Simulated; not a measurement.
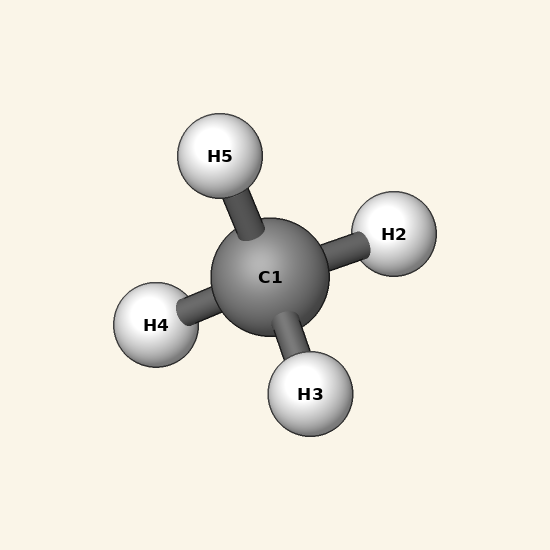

The questions are on Mulliken charges. Computed geometry: PBE0-D4/def2-TZVP optimisation. Method: RKS PBE0-D4/def2-TZVP.

Give the Mulliken charges atom by atom.

```
atom  value (e)
  C1      −0.53
  H2       0.13
  H3       0.13
  H4       0.13
  H5       0.13
```

Mulliken values depend strongly on the basis set and can even reverse the polarity of a bond.

Cost: the PBE0-D4/def2-TZVP vibrational analysis behind this (5 atoms in its input) took 1.4 s of wall time on 8 threads of Arm Neoverse V2. The host was shared with other jobs. The program was a development build.
